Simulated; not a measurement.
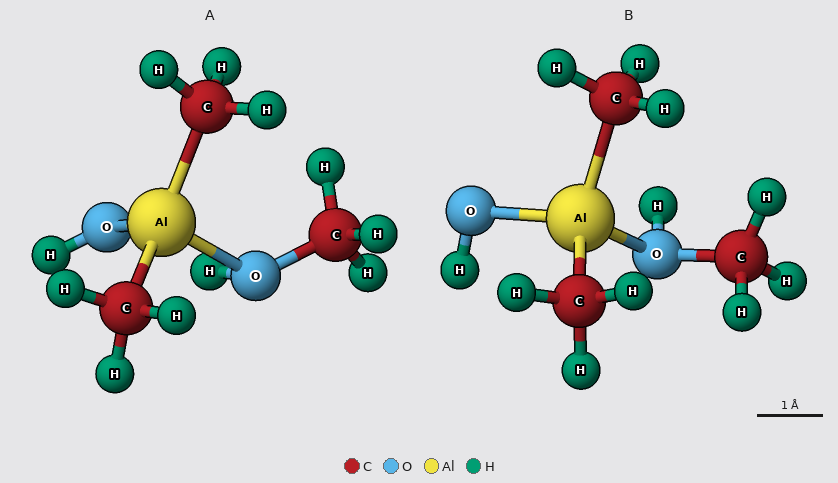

Two geometries of C3H11AlO2 (coarse preliminary run), drawn at one scale. One is the start of a relaxation, the other its converged end. The picture is a ball-and-stick view, seen at a tilt.

Theory: RKS PBE-D4/def2-SVP. (force threshold 0.03 eV/Å; at most 200 steps)

Which geometry has the lower energy?

Structure A is the relaxed one. The start comes from a force field. The largest move after the best rigid fit is that of an H atom, 1.50 Å. Largest moves by element: H 1.50 Å, O 1.01 Å, C 0.57 Å, Al 0.34 Å. Near-neighbour distances that change, for instance: Al–O 1.864 → 2.027 Å, C–H 0.990 → 1.111 Å, C–H 1.164 → 1.106 Å, Al–O 1.852 → 1.803 Å. Bond angles that change, for instance: O–Al–O 107.6° → 79.2°, Al–O–H 105.3° → 82.9°, Al–O–H 104.6° → 123.3°. Among other motions, groups turn about Al–O by about 65°. Over 20 geometry steps the energy falls by 33.7 kcal/mol. The largest force component goes from 6 to 0.0082 eV/Å.

Cost: the run behind this (17 atoms in its input) needed 36 s (wall time) on 4 threads of Arm Neoverse V2. The command was `dft run in.yaml --threads 4 --pin off --events-out ev --progress --plain --max-ram 11315MiB`. The host was shared, so the time is rough. The program was a development build.
